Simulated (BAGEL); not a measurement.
# SiHBr (SMILES [SiH]Br): HF/6-31G(d) (density fitting with qzvpp-jkfit, spherical functions)

Aim: the vertical ionisation energy of SiHBr at HF/6-31G* (density fitting with qzvpp-jkfit, spherical functions), from 2 runs. 

Program for the calculation: BAGEL 1.2.2.

4 further runs of the same task are left out: 2 that didn't finish, 2 set aside as unsound or not needed.

## Step 1: The structure to begin with

SiHBr has 3 atoms, charge 0, and is taken as a singlet. SMILES: `[SiH]Br`. The coordinates come from a PBE0-D4/def2-TZVP relaxation.

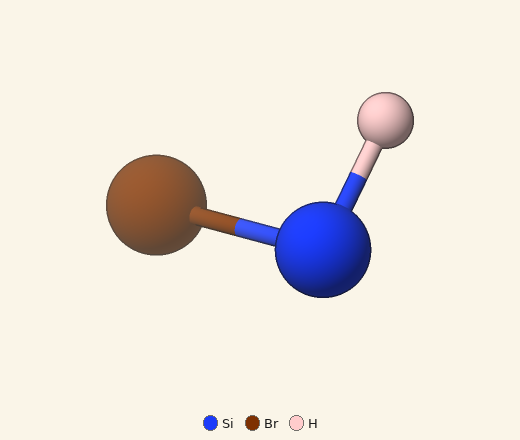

Viewed from a chosen angle; silicon blue, bromine brown, hydrogen pink.

## Step 2: The energy at HF/6-31G(d) (density fitting with qzvpp-jkfit, spherical functions)

Contents of calc.json:

```json
{ "bagel": [

{
  "title": "molecule",
  "basis": "6-31gs.json",
  "df_basis": "qzvpp-jkfit",
  "angstrom": true,
  "geometry": [
    { "atom": "Si", "xyz": [      -0.624700,       0.521900,      -0.296100 ] },
    { "atom": "Br", "xyz": [       1.340900,       0.401500,       0.781400 ] },
    { "atom": "H", "xyz": [      -0.727100,      -0.988300,      -0.498600 ] }
  ]
},

{
  "title": "hf"
},

{
  "title": "print",
  "file": "orbitals.molden",
  "orbitals": true
}

]}
```

The basis set 6-31G* is read from a file made from the Basis Set Exchange's data (not shown).

Run with:

```
$ BAGEL_NUM_THREADS=1 BAGEL calc.json > calc.out
```

Log:

```text
* using 1 threads per process

  ===============================================================
  ===============================================================

  *** Geometry ***

  { "atom" : "Si", "xyz" : [     -1.180512,      0.986248,     -0.559548 ] },
  { "atom" : "Br", "xyz" : [      2.533934,      0.758725,      1.476632 ] },
  { "atom" : "H", "xyz" : [     -1.374020,     -1.867616,     -0.942217 ] },

  Number of auxiliary basis functions:      412

  Since a DF basis is specified, we compute 2- and 3-index integrals:
    o Being stored without compression. Storage requirement is 0.009 GB

  Number of basis functions:       52
  Number of electrons      :       50

    * METHOD: MOLECULE                             0.25

  *** RHF ***

  === Nuclear Repulsion ===
   126.9735841711

      * DIIS with orbital gradients will be used.

  === RHF iteration (6-31gs.json) ===
      0      -2861.54653208          0.00934716           0.05
      1      -2861.58244503          0.00482636           0.05
      2      -2861.58901515          0.00095149           0.05
      3      -2861.58963590          0.00031683           0.05
      4      -2861.58972340          0.00008198           0.05
      5      -2861.58973209          0.00002936           0.05
      6      -2861.58973303          0.00000711           0.05
      7      -2861.58973306          0.00000244           0.04
      8      -2861.58973307          0.00000057           0.04
      9      -2861.58973307          0.00000018           0.05
     10      -2861.58973307          0.00000005           0.05
     11      -2861.58973307          0.00000001           0.05
     12      -2861.58973307          0.00000001           0.05
    * SCF iteration converged.

    * Permanent dipole moment:
           (    0.592022,     0.137534,     0.341308) a.u.

    * METHOD: HF                                   0.83

    * METHOD: PRINT                                0.01

  ===============================================================
```

Run time: 1.3 s. Hardware: 1 thread of Arm Neoverse N1, shared host; peak memory 0.082 GiB.

## Step 3: The doublet cation, same level

Contents of input.json:

```json
{ "bagel": [

{
  "title": "molecule",
  "basis": "6-31gs.json",
  "df_basis": "qzvpp-jkfit",
  "angstrom": "true",
  "geometry": [
    { "atom": "Si", "xyz": [      -0.624700,       0.521900,      -0.296100 ] },
    { "atom": "Br", "xyz": [       1.340900,       0.401500,       0.781400 ] },
    { "atom": "H", "xyz": [      -0.727100,      -0.988300,      -0.498600 ] }
  ]
},

{
  "title": "uhf",
  "charge": 1,
  "nopen": 1
},

{
  "title": "print",
  "file": "orbitals.molden",
  "orbitals": "true"
}

]}
```

The basis set 6-31G* is read from a file made from the Basis Set Exchange's data (not shown).

Run with:

```
$ BAGEL_NUM_THREADS=1 BAGEL input.json > input.out
```

Log:

```text
* using 1 threads per process

  ===============================================================
  ===============================================================

  *** Geometry ***

  { "atom" : "Si", "xyz" : [     -1.180512,      0.986248,     -0.559548 ] },
  { "atom" : "Br", "xyz" : [      2.533934,      0.758725,      1.476632 ] },
  { "atom" : "H", "xyz" : [     -1.374020,     -1.867616,     -0.942217 ] },

  Number of auxiliary basis functions:      412

  Since a DF basis is specified, we compute 2- and 3-index integrals:
    o Being stored without compression. Storage requirement is 0.009 GB

  Number of basis functions:       52
  Number of electrons      :       50

    * METHOD: MOLECULE                             0.25

  *** Open-shell HF ***

  === Nuclear Repulsion ===
   126.9735841711

      * DIIS with orbital gradients will be used.

  === UHF iteration (6-31gs.json) ===
      0      -2861.16918902          0.02572409           0.09
      1      -2861.24389734          0.01550087           0.09
      2      -2861.26226467          0.00985943           0.09
      3      -2861.26925209          0.00126703           0.09
      4      -2861.26989709          0.00066101           0.09
      5      -2861.27022981          0.00029343           0.09
      6      -2861.27032658          0.00010879           0.09
      7      -2861.27034461          0.00005412           0.09
      8      -2861.27035101          0.00003077           0.09
      9      -2861.27035343          0.00001519           0.09
     10      -2861.27035381          0.00000781           0.09
     11      -2861.27035392          0.00000310           0.09
     12      -2861.27035393          0.00000203           0.09
     13      -2861.27035394          0.00000144           0.09
     14      -2861.27035394          0.00000073           0.09
     15      -2861.27035394          0.00000034           0.09
     16      -2861.27035394          0.00000021           0.09
     17      -2861.27035394          0.00000015           0.09
     18      -2861.27035394          0.00000009           0.09
     19      -2861.27035394          0.00000004           0.09
     20      -2861.27035394          0.00000002           0.09
     21      -2861.27035394          0.00000001           0.09
    * SCF iteration converged.

    * S^2 (UHF) is 0.7733

    * Permanent dipole moment:
           (    2.391133,    -0.101794,     1.315080) a.u.

    * METHOD: UHF                                  2.23

    * METHOD: PRINT                                0.01

  ===============================================================
```

Run time: 2.7 s. Hardware: 1 thread of Arm Neoverse N1, shared host; peak memory 0.082 GiB.

## Step 4: Results

Level: HF/6-31G* (density fitting with qzvpp-jkfit, spherical functions).

```
                                          quantity           value
                       singlet SiHBr: total energy  -2861.58973 Eh
                      singlet SiHBr: dipole moment          1.77 D
                        singlet SiHBr: HOMO energy        -9.46 eV
                        singlet SiHBr: LUMO energy         0.00 eV
                      singlet SiHBr: HOMO–LUMO gap         9.46 eV
                      doublet cation: total energy  -2861.27035 Eh
                              doublet cation: ⟨S²⟩           0.773
vertical ionisation energy (to the doublet cation)        8.691 eV
```

**Reading.** The vertical ionisation energy comes to 8.69 eV (839 kJ/mol). −ε(HOMO) before ionisation, 9.46 eV, is 0.77 eV above this ionisation energy.
